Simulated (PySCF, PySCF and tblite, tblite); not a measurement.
# C3H7Cl: conformers and averaged spectra

Which conformers does C3H7Cl (`CCCCl`) populate, and what do their averaged NMR parameters look like?

Programs: PySCF 2.14.0 with density-fitted response routines of our own, and tblite 0.8.0. All values are computed, except where a source is named. Atoms count from 0 throughout.

### Step 1. The molecule as given

11 atoms, charge 0, multiplicity 1; geometry from: MMFF94s geometry.

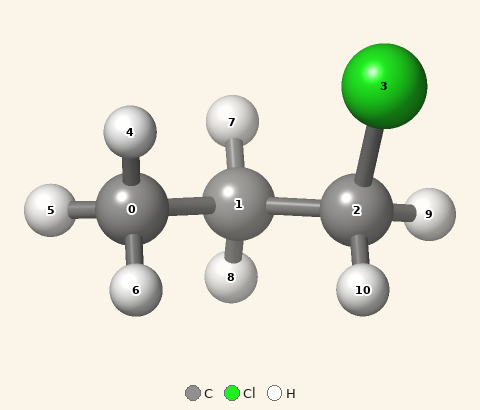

The starting geometry (carbon grey, chlorine green, hydrogen white), atoms numbered.

### Step 2. GFN2-xTB relaxation, conformer 1

What the job is given:

```
{"job": {"xc": "GFN2-xTB", "basis": "xTB", "kind": "relax"}, "charge": 0, "multiplicity": 1}
C      1.248000     0.321400     0.192400
C      0.090300    -0.463200    -0.433000
C     -1.273600     0.048200    -0.026600
Cl    -1.610800    -0.163300     1.695500
H      1.254400     0.228200     1.290500
H      2.192800    -0.045200    -0.188700
H      1.162700     1.389500    -0.064000
H      0.199500    -1.520200    -0.145600
H      0.191900    -0.417400    -1.513500
H     -2.063700    -0.490900    -0.573800
H     -1.386200     1.115600    -0.259200
```

On the command line:

```sh
> OMP_NUM_THREADS=1 python ens_run.py task.json out
```

This one command runs the whole study; its stages follow in the order run.

What it wrote:

```text
step      E/eV     max force
  0    -395.69452    0.855
  1    -395.71504    0.261
  2    -395.71781    0.129
  3    -395.71936    0.090
  4    -395.72019    0.088
  5    -395.72121    0.086
  6    -395.72180    0.064
  7    -395.72218    0.056
  8    -395.72250    0.061
  9    -395.72295    0.073
 10    -395.72340    0.070
 11    -395.72375    0.054
 12    -395.72399    0.046
 13    -395.72425    0.048
 14    -395.72454    0.062
 15    -395.72478    0.054
 16    -395.72491    0.034
 17    -395.72491    0.034
 18    -395.72495    0.026
 19    -395.72508    0.020
 20    -395.72510    0.020
 21    -395.72517    0.022
 22    -395.72521    0.024
 23    -395.72527    0.019
 24    -395.72531    0.019
 25    -395.72536    0.018
 26    -395.72541    0.022
 27    -395.72547    0.029
 28    -395.72553    0.028
 29    -395.72560    0.023
 30    -395.72567    0.025
 31    -395.72574    0.020
 32    -395.72581    0.024
 33    -395.72588    0.023
 34    -395.72594    0.019
 35    -395.72597    0.014
 36    -395.72599    0.011
 37    -395.72601    0.012
 38    -395.72603    0.013
 39    -395.72604    0.011
 40    -395.72605    0.007
 41    -395.72606    0.007
 42    -395.72606    0.007
 43    -395.72607    0.005
 44    -395.72607    0.005
 45    -395.72607    0.005
 46    -395.72608    0.006
 47    -395.72608    0.006
 48    -395.72609    0.006
 49    -395.72609    0.006
 50    -395.72610    0.007
 51    -395.72611    0.008
 52    -395.72611    0.011
 53    -395.72612    0.010
 54    -395.72613    0.006
 55    -395.72613    0.005
 56    -395.72614    0.005
 57    -395.72614    0.006
 58    -395.72614    0.005
 59    -395.72614    0.003
```

The energy fell by 0.032 eV, and the atoms moved 0.05 Å (root mean square).

**GFN2-xTB relaxation, conformer 2**

What the job is given:

```
{"job": {"xc": "GFN2-xTB", "basis": "xTB", "kind": "relax"}, "charge": 0, "multiplicity": 1}
C     -1.252300     0.349900    -0.254900
C     -0.064300    -0.053700     0.572600
C      1.182400    -0.267500    -0.283100
Cl     2.563100    -0.736000     0.704700
H     -1.069600     1.290500    -0.774600
H     -1.508800    -0.415700    -0.998100
H     -2.136400     0.499300     0.382300
H     -0.292600    -0.977500     1.126200
H      0.139200     0.712700     1.335400
H      1.439700     0.655300    -0.808300
H      1.005000    -1.054600    -1.028100
```

What it wrote:

```text
step      E/eV     max force
  0    -395.70449    0.908
  1    -395.72459    0.297
  2    -395.72666    0.129
  3    -395.72795    0.067
  4    -395.72830    0.063
  5    -395.72866    0.038
  6    -395.72866    0.038
  7    -395.72872    0.021
  8    -395.72878    0.013
  9    -395.72880    0.013
 10    -395.72884    0.014
 11    -395.72885    0.008
 12    -395.72885    0.005
 13    -395.72886    0.007
 14    -395.72886    0.007
 15    -395.72887    0.006
 16    -395.72887    0.007
 17    -395.72888    0.007
 18    -395.72889    0.008
 19    -395.72889    0.004
 20    -395.72889    0.004
```

Relaxing gained 0.024 eV and moved the atoms by 0.01 Å on average (rms).

### Step 3. DFT optimisation, start 1: PBE0-D3(BJ)/def2-SVP

What the job is given:

```
{"job": {"kind": "geom", "xc": "PBE0", "basis": "def2-SVP", "d3": "d3bj", "grid": 1, "maxiter": 40}, "charge": 0, "multiplicity": 1}
C      1.233523     0.330006     0.189194
C      0.103505    -0.470029    -0.446264
C     -1.266199     0.047525    -0.039737
Cl    -1.554206    -0.198872     1.706412
H      1.165123     0.282598     1.272910
H      2.197678    -0.069892    -0.113644
H      1.180289     1.373242    -0.114578
H      0.190283    -1.520581    -0.163073
H      0.172796    -0.407006    -1.535266
H     -2.063116    -0.483083    -0.560486
H     -1.354250     1.118763    -0.221433
```

What it wrote:

```text
step      E/eV     max force
  0    -15734.02285   0.7902
  1    -15734.04920   0.1825
  2    -15734.04989   0.0349
  3    -15734.05014   0.0186
```

It took 17 s on 1 thread of Intel Xeon Platinum 8259CL at 2.50GHz, shared host; peak memory 0.38 GiB.

Gain 0.027 eV; displacement 0.04 Å root mean square.

### Step 4. DFT optimisation, start 2: PBE0-D3(BJ)/def2-SVP

What the job is given:

```
{"job": {"kind": "geom", "xc": "PBE0", "basis": "def2-SVP", "d3": "d3bj", "grid": 1, "maxiter": 40}, "charge": 0, "multiplicity": 1}
C     -1.265728     0.354970    -0.256818
C     -0.063825    -0.056623     0.586435
C      1.162211    -0.260421    -0.287574
Cl     2.568913    -0.740256     0.701339
H     -1.065955     1.286353    -0.781469
H     -1.497542    -0.410984    -0.993161
H     -2.136870     0.497537     0.376847
H     -0.285774    -0.983868     1.117704
H      0.147212     0.713592     1.330432
H      1.439680     0.658621    -0.804201
H      1.003102    -1.056251    -1.015498
```

What it wrote:

```text
step      E/eV     max force
  0    -15733.99691   0.7807
  1    -15734.02135   0.1799
  2    -15734.02201   0.0075
```

Wall time 13 s (1 thread of Intel Xeon Platinum 8259CL at 2.50GHz, shared host); peak memory 0.38 GiB.

Gain 0.025 eV; displacement 0.02 Å root mean square.

### Step 5. Shieldings, conformer 1: PBE0/pcSseg-1

What the job is given:

```
{"job": {"xc": "PBE0", "basis": "pcSseg-1", "kind": "nmr", "pop": true}, "charge": 0, "multiplicity": 1}
C      1.247041     0.322459     0.193425
C      0.102856    -0.451986    -0.438152
C     -1.273322     0.037654    -0.037798
Cl    -1.574726    -0.154746     1.720290
H      1.197934     0.262422     1.290667
H      2.220926    -0.075678    -0.126988
H      1.210518     1.387631    -0.086030
H      0.182602    -1.522969    -0.188915
H      0.159578    -0.385204    -1.539136
H     -2.065197    -0.523727    -0.551808
H     -1.402784     1.106818    -0.261520
```

What it wrote:

```text
coarse grid: 9224 points
cycle   1  E = -578.3545334388  dE =  1.486e-01  |g| = 3.009e-01  |ddm| = 2.677e+00
cycle   2  E = -578.3539919889  dE =  5.414e-04  |g| = 3.230e-01  |ddm| = 5.956e-01
cycle   3  E = -578.3800691765  dE = -2.608e-02  |g| = 2.899e-02  |ddm| = 2.848e-01
cycle   4  E = -578.3802344128  dE = -1.652e-04  |g| = 1.299e-02  |ddm| = 3.546e-02
cycle   5  E = -578.3802709559  dE = -3.654e-05  |g| = 3.430e-03  |ddm| = 1.190e-02
cycle   6  E = -578.3802735895  dE = -2.634e-06  |g| = 1.274e-03  |ddm| = 4.168e-03
final grid: 82976 points
cycle   7  E = -578.4033321793  dE = -2.032e-05  |g| = 7.852e-03  |ddm| = 1.757e-02
cycle   8  E = -578.4033229356  dE =  9.244e-06  |g| = 9.793e-03  |ddm| = 1.354e-02
cycle   9  E = -578.4033475717  dE = -2.464e-05  |g| = 7.908e-04  |ddm| = 8.044e-03
cycle  10  E = -578.4033476850  dE = -1.133e-07  |g| = 1.987e-04  |ddm| = 9.210e-04
cycle  11  E = -578.4033476945  dE = -9.566e-09  |g| = 3.883e-05  |ddm| = 1.824e-04
cycle  12  E = -578.4033476949  dE = -3.454e-10  |g| = 8.699e-06  |ddm| = 4.090e-05
converged SCF energy = -578.4033476949

GIAO shielding tensors (ppm)
atom      isotropic    diamagn.    paramagn.     s11        s22        s33       span
  0 C      171.818     246.740     -74.922    157.841    172.266    185.346     27.505
  1 C      156.039     246.485     -90.445    147.683    151.053    169.383     21.700
  2 C      131.889     246.288    -114.399    101.475    135.195    158.996     57.520
  3 Cl     876.290    1146.429    -270.139    699.098    845.445   1084.329    385.231
  4 H       29.635      28.988       0.647     24.440     30.372     34.093      9.653
  5 H       30.242      28.574       1.669     25.734     27.449     37.544     11.811
  6 H       30.676      29.407       1.269     26.723     28.118     37.187     10.464
  7 H       29.773      29.776      -0.003     25.390     28.590     35.339      9.949
  8 H       29.740      29.956      -0.216     24.615     28.103     36.502     11.887
  9 H       27.659      28.639      -0.979     21.402     27.377     34.199     12.797
 10 H       28.072      29.195      -1.123     22.577     27.326     34.313     11.736
```

Wall time 18 s (1 thread of Intel Xeon Platinum 8259CL at 2.50GHz, shared host); peak memory 0.54 GiB.

Key values: HOMO -8.32 eV, LUMO 0.99 eV; dipole 2.16 D.

Orbitals, density, ELF and potential are computed afterwards from the orbital file.

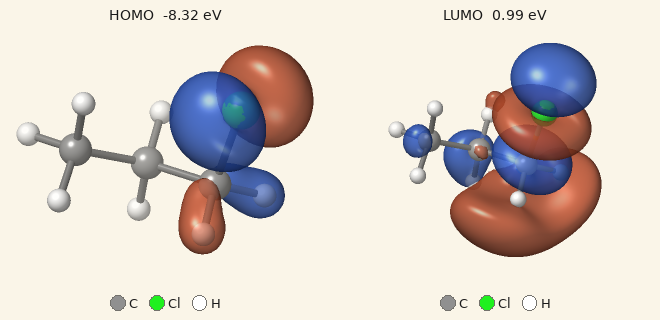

PBE0/pcSseg-1 orbitals near the gap, drawn at the value that encloses 70 % of each; the two colours are the two signs.

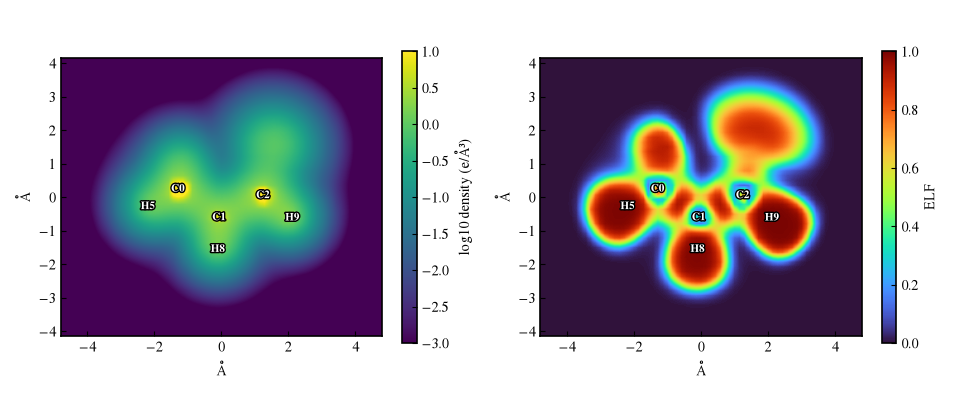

Density (left) and ELF (right) in a plane through or near 6 of the atoms.

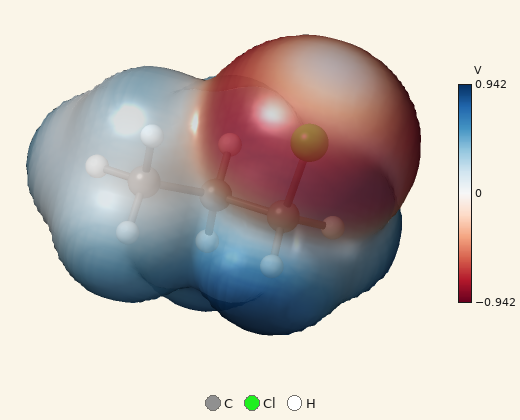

The potential that a unit positive charge feels on the 0.002 e/bohr³ surface, from -0.80 V near Cl3 to 0.94 V near H9.

### Step 6. Single-point energy, conformer 1: PBE0/def2-TZVP

The job, as its differences from that of step 5:

```diff
@@ -1,2 +1,2 @@
-{"job": {"xc": "PBE0", "basis": "pcSseg-1", "kind": "nmr", "pop": true}, "charge": 0, "multiplicity": 1}
+{"job": {"xc": "PBE0", "basis": "def2-TZVP", "kind": "sp"}, "charge": 0, "multiplicity": 1}
 C      1.247041     0.322459     0.193425
```

What it wrote:

```text
coarse grid: 9224 points
cycle   1  E = -578.4747319793  dE =  1.384e-01  |g| = 3.162e-01  |ddm| = 2.185e+00
cycle   2  E = -578.4732325747  dE =  1.499e-03  |g| = 3.404e-01  |ddm| = 6.196e-01
cycle   3  E = -578.5020313168  dE = -2.880e-02  |g| = 3.099e-02  |ddm| = 3.039e-01
cycle   4  E = -578.5022099492  dE = -1.786e-04  |g| = 1.490e-02  |ddm| = 3.958e-02
cycle   5  E = -578.5022586040  dE = -4.865e-05  |g| = 3.344e-03  |ddm| = 1.260e-02
cycle   6  E = -578.5022607062  dE = -2.102e-06  |g| = 1.667e-03  |ddm| = 3.423e-03
final grid: 82976 points
cycle   7  E = -578.4950515483  dE = -4.023e-05  |g| = 8.236e-03  |ddm| = 4.012e-02
cycle   8  E = -578.4950399144  dE =  1.163e-05  |g| = 1.054e-02  |ddm| = 1.275e-02
cycle   9  E = -578.4950680062  dE = -2.809e-05  |g| = 9.681e-04  |ddm| = 7.724e-03
cycle  10  E = -578.4950681909  dE = -1.846e-07  |g| = 2.131e-04  |ddm| = 9.494e-04
cycle  11  E = -578.4950682011  dE = -1.019e-08  |g| = 6.613e-05  |ddm| = 1.950e-04
cycle  12  E = -578.4950682021  dE = -1.019e-09  |g| = 1.013e-05  |ddm| = 6.087e-05
cycle  13  E = -578.4950682021  dE = -2.524e-11  |g| = 2.449e-06  |ddm| = 1.176e-05
converged SCF energy = -578.4950682021
```

Run time: 8.3 s. Hardware: 1 thread of Intel Xeon Platinum 8259CL at 2.50GHz, shared host; peak memory 0.72 GiB.

In short: HOMO -8.27 eV, LUMO 0.92 eV; dipole 2.05 D.

### Step 7. Shieldings, conformer 2: PBE0/pcSseg-1

What the job is given:

```
{"job": {"xc": "PBE0", "basis": "pcSseg-1", "kind": "nmr", "pop": false}, "charge": 0, "multiplicity": 1}
C     -1.268559     0.356040    -0.255260
C     -0.064139    -0.056502     0.577364
C      1.169504    -0.265037    -0.275365
Cl     2.584938    -0.740812     0.710099
H     -1.084989     1.301600    -0.790443
H     -1.521323    -0.408057    -1.007878
H     -2.155238     0.501696     0.379343
H     -0.276206    -0.988206     1.126958
H      0.157802     0.708360     1.339407
H      1.448179     0.654134    -0.811140
H      1.015454    -1.060548    -1.019048
```

What it wrote:

```text
coarse grid: 9224 points
cycle   1  E = -578.3554426549  dE =  1.463e-01  |g| = 2.922e-01  |ddm| = 2.687e+00
cycle   2  E = -578.3564326010  dE = -9.899e-04  |g| = 3.048e-01  |ddm| = 5.655e-01
cycle   3  E = -578.3793423847  dE = -2.291e-02  |g| = 2.991e-02  |ddm| = 2.609e-01
cycle   4  E = -578.3795248658  dE = -1.825e-04  |g| = 1.349e-02  |ddm| = 3.941e-02
cycle   5  E = -578.3795643486  dE = -3.948e-05  |g| = 2.648e-03  |ddm| = 1.216e-02
cycle   6  E = -578.3795656879  dE = -1.339e-06  |g| = 1.474e-03  |ddm| = 4.005e-03
final grid: 82976 points
cycle   7  E = -578.4029748348  dE = -1.924e-05  |g| = 8.116e-03  |ddm| = 1.803e-02
cycle   8  E = -578.4029648918  dE =  9.943e-06  |g| = 1.011e-02  |ddm| = 1.437e-02
cycle   9  E = -578.4029913045  dE = -2.641e-05  |g| = 8.704e-04  |ddm| = 8.631e-03
cycle  10  E = -578.4029914468  dE = -1.423e-07  |g| = 1.822e-04  |ddm| = 1.048e-03
cycle  11  E = -578.4029914545  dE = -7.715e-09  |g| = 4.369e-05  |ddm| = 1.563e-04
cycle  12  E = -578.4029914550  dE = -4.409e-10  |g| = 9.107e-06  |ddm| = 4.678e-05
converged SCF energy = -578.4029914550

GIAO shielding tensors (ppm)
atom      isotropic    diamagn.    paramagn.     s11        s22        s33       span
  0 C      170.814     246.795     -75.982    161.602    164.057    186.782     25.180
  1 C      154.029     246.766     -92.737    135.182    153.719    173.185     38.003
  2 C      133.563     245.996    -112.433    101.406    131.969    167.314     65.909
  3 Cl     849.758    1145.424    -295.666    671.709    787.908   1089.656    417.947
  4 H       30.479      29.508       0.971     26.278     28.551     36.608     10.329
  5 H       30.482      29.508       0.974     26.281     28.550     36.613     10.332
  6 H       30.027      28.516       1.511     25.563     27.275     37.242     11.679
  7 H       29.705      29.965      -0.260     24.965     30.060     34.089      9.125
  8 H       29.712      29.968      -0.256     24.958     30.092     34.086      9.127
  9 H       28.131      29.174      -1.043     22.279     28.698     33.415     11.136
 10 H       28.126      29.163      -1.038     22.287     28.681     33.409     11.122
```

Run time: 10 s. Hardware: 1 thread of Intel Xeon Platinum 8259CL at 2.50GHz, shared host; peak memory 0.54 GiB.

This run: HOMO -8.33 eV, LUMO 0.81 eV; dipole 2.25 D.

### Step 8. Single-point energy, conformer 2: PBE0/def2-TZVP

The job, as its differences from that of step 7:

```diff
@@ -1,2 +1,2 @@
-{"job": {"xc": "PBE0", "basis": "pcSseg-1", "kind": "nmr", "pop": false}, "charge": 0, "multiplicity": 1}
+{"job": {"xc": "PBE0", "basis": "def2-TZVP", "kind": "sp"}, "charge": 0, "multiplicity": 1}
 C     -1.268559     0.356040    -0.255260
```

What it wrote:

```text
coarse grid: 9224 points
cycle   1  E = -578.4762619494  dE =  1.356e-01  |g| = 3.062e-01  |ddm| = 2.175e+00
cycle   2  E = -578.4770038077  dE = -7.419e-04  |g| = 3.175e-01  |ddm| = 6.272e-01
cycle   3  E = -578.5016703798  dE = -2.467e-02  |g| = 3.214e-02  |ddm| = 2.774e-01
cycle   4  E = -578.5018645274  dE = -1.941e-04  |g| = 1.652e-02  |ddm| = 4.746e-02
cycle   5  E = -578.5019247620  dE = -6.023e-05  |g| = 2.546e-03  |ddm| = 1.472e-02
cycle   6  E = -578.5019256449  dE = -8.829e-07  |g| = 1.721e-03  |ddm| = 2.968e-03
final grid: 82976 points
cycle   7  E = -578.4950363744  dE = -3.698e-05  |g| = 8.313e-03  |ddm| = 3.788e-02
cycle   8  E = -578.4950249735  dE =  1.140e-05  |g| = 1.053e-02  |ddm| = 1.242e-02
cycle   9  E = -578.4950531302  dE = -2.816e-05  |g| = 1.046e-03  |ddm| = 7.389e-03
cycle  10  E = -578.4950533530  dE = -2.228e-07  |g| = 1.954e-04  |ddm| = 1.199e-03
cycle  11  E = -578.4950533611  dE = -8.107e-09  |g| = 6.636e-05  |ddm| = 1.660e-04
cycle  12  E = -578.4950533622  dE = -1.012e-09  |g| = 1.187e-05  |ddm| = 6.107e-05
cycle  13  E = -578.4950533622  dE = -3.229e-11  |g| = 2.003e-06  |ddm| = 1.335e-05
converged SCF energy = -578.4950533622
```

Wall time 8.9 s (1 thread of Intel Xeon Platinum 8259CL at 2.50GHz, shared host); peak memory 0.73 GiB.

In short: HOMO -8.29 eV, LUMO 0.71 eV; dipole 2.14 D.

### Step 9. The ensemble: properties at PBE0/pcSseg-1

What the job is given:

```
{"job": {"study": "conf", "smiles": "CCCCl", "search": {"seed": 1035, "n_embed": 90, "ff_keep": 14, "window": 4.0, "nmax": 5, "temps": [150, 200, 250, 298.15, 400], "t_ref": 298.15, "order": 0.002, "geom": true}, "level": {"nmr": {"xc": "PBE0", "basis": "pcSseg-1"}, "sp": {"xc": "PBE0", "basis": "def2-TZVP"}}, "kind": "conf"}, "charge": 0, "multiplicity": 1}
C      1.247041     0.322459     0.193425
C      0.102856    -0.451986    -0.438152
C     -1.273322     0.037654    -0.037798
Cl    -1.574726    -0.154746     1.720290
H      1.197934     0.262422     1.290667
H      2.220926    -0.075678    -0.126988
H      1.210518     1.387631    -0.086030
H      0.182602    -1.522969    -0.188915
H      0.159578    -0.385204    -1.539136
H     -2.065197    -0.523727    -0.551808
H     -1.402784     1.106818    -0.261520
```

What it wrote:

```text
conformer  sym    E(xTB)   E(DFT)   G(298.15 K)  weight  dipole/D
    1     C1      0.076    0.000    0.000   0.7098    2.052
    2     Cs      0.000    0.179    0.530   0.2902    2.140

mean shielding (ppm) by class
class atoms           150 K      200 K      250 K   298.15 K      400 K
  0 C  0            171.584    171.557    171.539    171.526    171.511
  1 C  1            155.571    155.516     155.48    155.456    155.424
  2 C  2            132.279    132.324    132.354    132.375    132.401
  3 Cl 3             870.11    869.384    868.909    868.591    868.171
  4 H  4,5,6         30.218     30.222     30.225     30.226     30.229
  5 H  7,8           29.745     29.744     29.743     29.743     29.742
  6 H  9,10          27.927     27.934     27.939     27.942     27.946
```

It took 47 s on 1 thread of Intel Xeon Platinum 8259CL at 2.50GHz, shared host. This counts the runs that the step sums up.

The search (ETKDG and KDG, MMFF94s, GFN2-xTB) embedded 90 structures, kept 2 distinct ones after the force field and 2 after xTB; 2 were carried on (window 4.0 kcal/mol at the search's own energies). Energies: PBE0/def2-TZVP with D3(BJ).

The conformers at 298 K:

| no. | group | mirror pair | ΔE xTB | ΔE DFT | ΔG | weight (%) | μ (D) | C0–C1–C2–Cl3 (°) | A, B, C (GHz) |
| --- | --- | --- | --- | --- | --- | --- | --- | --- | --- |
| 1 | C1 | yes | 0.08 | 0.00 | 0.00 | 71.0 | 2.05 | -63 | 11.82, 3.34, 2.86 |
| 2 | Cs | no | 0.00 | 0.18 | 0.53 | 29.0 | 2.14 | 180 | 25.99, 2.38, 2.27 |

Energies in kcal/mol. ΔG holds xTB vibrations and rotation, symmetry numbers and mirror pairs.

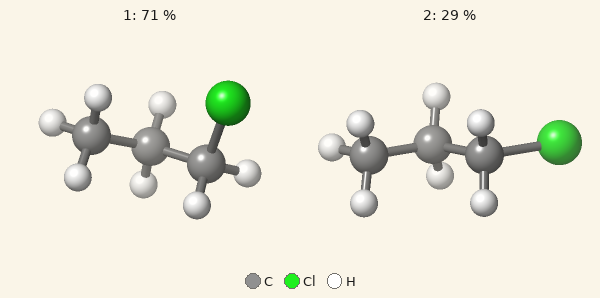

Conformers, most populated first.

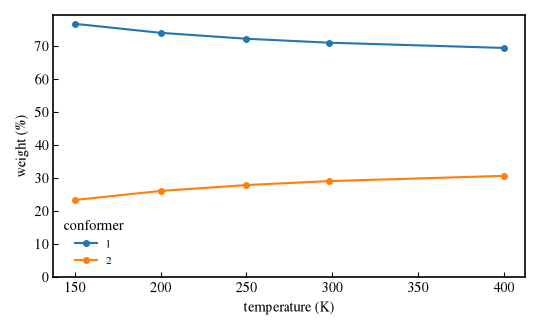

Weights against temperature.

How the weights hang on the way they are made:

| scheme | 1 | 2 | mean μ (D) |
| --- | --- | --- | --- |
| DFT free energy | 71 | 29 | 2.08 |
| DFT energy, symmetry counted | 73 | 27 | 2.08 |
| DFT energy alone | 57 | 43 | 2.09 |
| xTB energy, symmetry counted | 64 | 36 | 2.08 |
| xTB free energy | 61 | 39 | 2.09 |
| lowest conformer only | 100 | 0 | 2.05 |
| equal weights | 50 | 50 | 2.10 |
| conformers found from three starts alone | 100 | 0 | 2.05 |

Shifts against references run at the same level (1H TMS 31.27, 35Cl HCl 943, 13C TMS 184.4 ppm of shielding), by class of atoms, at 298 K:

| atoms | environment | no. 1 | no. 2 | average |
| --- | --- | --- | --- | --- |
| C2 | sp3 CH2 bonded to Cl | 52.5 | 50.8 | 52.0 |
| C1 | sp3 CH2 | 28.4 | 30.4 | 29.0 |
| C0 | methyl carbon | 12.6 | 13.6 | 12.9 |
| H9, H10 | hydrogen on an sp3 CH2 bonded to Cl | 3.40 | 3.14 | 3.32 |
| H7, H8 | hydrogen on an sp3 CH2 | 1.51 | 1.56 | 1.52 |
| H4, H5, H6 | hydrogen on a methyl carbon | 1.08 | 0.94 | 1.04 |
| Cl3 | chlorine bonded to C | 67 | 94 | 75 |

Effective distances for nuclear Overhauser effects, ⟨r⁻⁶⟩^(−1/6) over all pairs of two classes (Å): H7···H9 2.60; H4···H7 2.63; H4···H9 3.14.

[end of part 1 of 3]
